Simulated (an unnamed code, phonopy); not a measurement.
## AgBi2 (hypothetical): free energy at 0 K against volume, fitted and tested on a withheld row

System: AgBi2 (hypothetical), 2 Bi and 1 Ag in the cell, space group Fm-3m. From the study “AgBi2 (hypothetical, Fm-3m): thermal expansion from first principles”.

Method: DFT PBEsol, scalar-relativistic, plane waves, PAW (unnamed code). The q-mesh is coarse, and the expansion can converge slowly with it. C_P at room temperature is 103 % of the classical 3R an atom; C_V is 100 %, and the rest is expansion work. In this metal the study includes the electrons' free energy, which adds a term that grows with temperature, so the heat capacities need not level off at 3R.

Computed values, one withheld:

```csv
volume (Å³/atom),free energy at 0 K (meV/atom)
28.169,1.06
28.594,1.89
29.111,6.09
29.593,?
30.084,22.33
```

Q: What free energy at 0 K should the row at volume = 29.593 Å³/atom hold? Fit a suitable law to the other rows.

**Law.** Energy against volume follows the Birch–Murnaghan form, which is a polynomial in the Eulerian strain: second order (which fixes B′ at 4), a parabola in t = (V/29.111)^(−2/3) − 1. In symbols, E = c0 + c1 t + c2 t², with free energy at 0 K in meV/atom.

**Fit.** Least squares on 4 rows gives c0 = 6.0815, c1 = -491.061 and c2 = 11923.1.

```csv
volume (Å³/atom),t,computed,fit,computed − fit
28.169,0.022172,1.06,1.055,0.005
28.594,0.012018,1.89,1.902,-0.012
29.111,0,6.09,6.082,0.008
30.084,-0.02168,22.33,22.332,-0.002
```

The slope vanishes at t = 0.02059, so the minimum lies at V = 29.111 × (1 + t)^(−3/2) = 28.23 Å³/atom. There B = V d²E/dV² = (4/9)(1 + t)² (d²E/dt²) / V = 62.6 GPa.

**Prediction.** At volume = 29.593 Å³/atom, t = -0.010888, so the law predicts 12.842 meV/atom. The computed value is 12.88 meV/atom, 0.038 above the prediction. The row lies between fitted rows, so this is an interpolation.

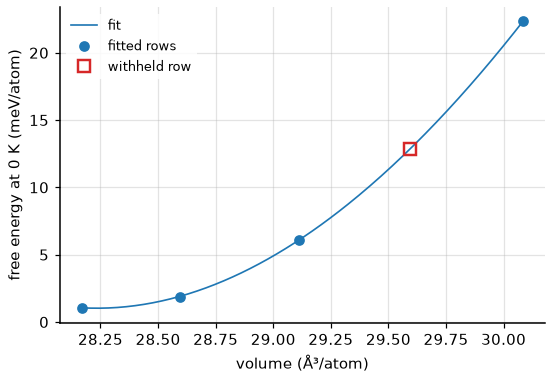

The rows, the fitted law and the withheld row.

Measured cost of this study's runs, whether or not they are used above (unnamed code, PBEsol, AgBi2, 3 atoms), all on 4 threads of Arm Neoverse V2, shared host:

| run | k-mesh | cutoff | q-mesh | runs | wall time |
| --- | --- | --- | --- | --- | --- |
| SCF | 6×6×6 | 420 eV | – | 1 | 0.72 s |
| cell relaxation | 12×12×12 | 420 eV | – | 1 | 13 s |
| cell relaxation | 10×10×10 | 420 eV | – | 2 | 3.9 to 6.3 s each |
| DFPT phonons and thermal expansion | 10×10×10 | 487.2 eV | 1×1×1 | 1 | 4.8 min |

[Logs are printed without paths, hosts, clocks, repeated set-up lines and the standing remarks that a program may print on its own settings, such as how far it seeks lower states.]

[Hosts, paths, dates, database ids (printed as entryN), source tags and the programs' standing remarks are cut or masked in the printed files.]

[A step with changed settings may run another functional than the one named; its input shows which.]
